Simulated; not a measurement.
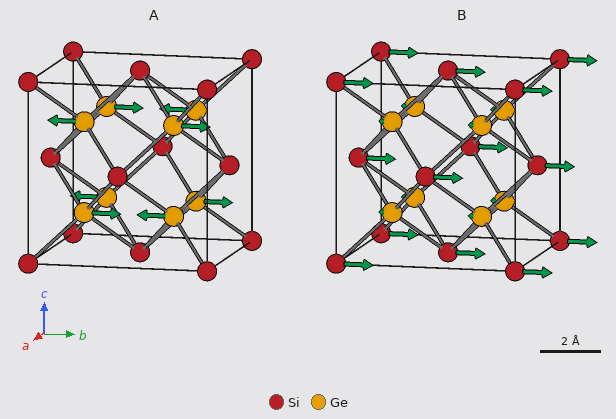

Modes of crystalline SiGe2 (a generated structure), space group Fm-3m (No. 225), at the zone centre (one member of each degenerate set). The green arrows give the relative displacements of the atoms. Style: ball-and-stick. Shown: the conventional cell (4 times the calculation's cell), from a free direction. Lengths and directions refer to the drawn axes.

All numbers below come from DFT PBE, scalar-relativistic, plane waves, PAW.

The frequencies depend somewhat on the k-mesh and the smearing.

Give the symmetry species and the selection rules of each.

A is T₂g, Raman-active by symmetry (128 cm⁻¹). B is T₁u, infrared-active by symmetry (216 cm⁻¹). The crystal has a centre of inversion, so no mode is both. In a metal the free carriers screen the infrared response.

Time and hardware: the PBE phonon run behind this took 8.6 min of wall time on 2 threads of Intel Xeon 6975P-C (Granite Rapids), with a peak memory of 4.2 GiB. The host was shared with other jobs. The program was a development build.
